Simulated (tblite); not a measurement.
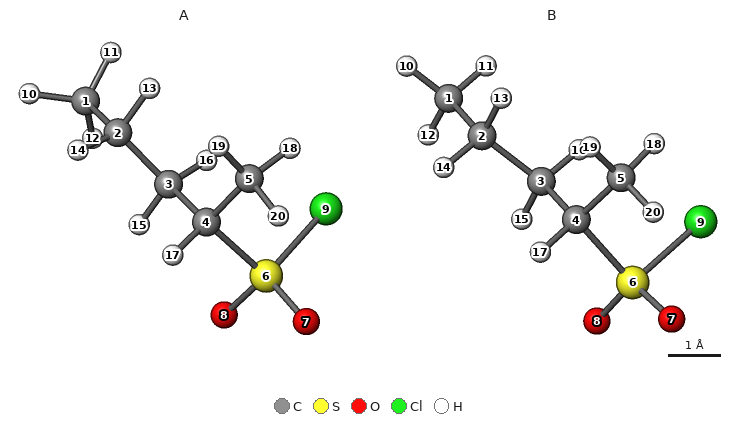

Two geometries of C$_{5}$H$_{11}$ClO$_{2}$S, drawn at one scale. One is the start of a relaxation, the other its converged end. Style: ball-and-stick. Shown from a free direction.

The calculation used GFN2-xTB geometry optimisation, gas phase (tblite). 

> Which of the two is the end point?

Structure B is the relaxed one. The largest move after the best rigid fit is that of H12, 0.65 Å. By element the largest moves are H 0.65 Å, Cl 0.34 Å, O 0.17 Å, S 0.15 Å, C 0.13 Å. Among the contacts that change: S6–O8 1.515 → 1.428 Å, C2–H13 1.143 → 1.091 Å, C2–C3 1.482 → 1.531 Å, S6–O7 1.475 → 1.428 Å. Bond angles that change, for instance: C3–C2–H14 117.5° → 109.5°, O7–S6–Cl9 113.9° → 106.2°, S6–C4–H17 108.7° → 102.3°. Groups turn about C1–C2 by about 45°. Over 66 geometry steps the energy falls by 0.899 eV.
